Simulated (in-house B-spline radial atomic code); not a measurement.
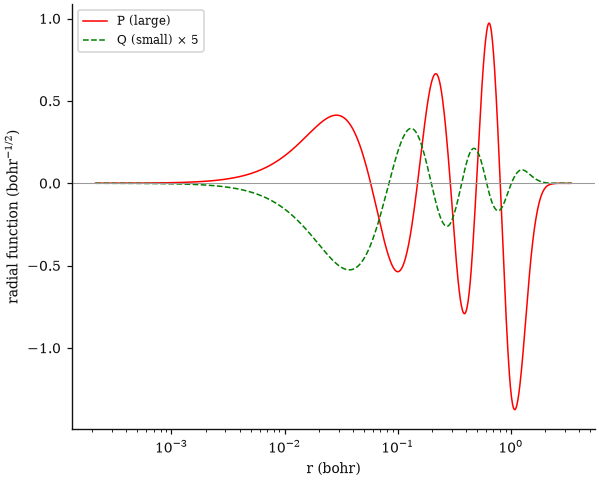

The Pu⁶⁷⁺ ion in the configuration [Ar] 3d8 7p1 (open shells shared over both j by 2j + 1). Method: Dirac-Hartree-Fock, average of configuration, Fermi nucleus, basis-set limit; computed with an in-house B-spline radial code.

The plot shows the large and small radial components of the 7p3/2 spinor.

What does the plot show?

The spinor has κ = −2: the large component has l = 1 and 5 radial nodes (r = 0.0576, 0.150, 0.292, 0.497 and 0.805 bohr), the small one has l = 2. The small component carries 0.14 % of the norm; ⟨r⟩ = 0.977 bohr and the eigenvalue is −1400 eV.

Timing: the calculation behind this took 0.35 s (wall time) on one thread (processor not recorded).
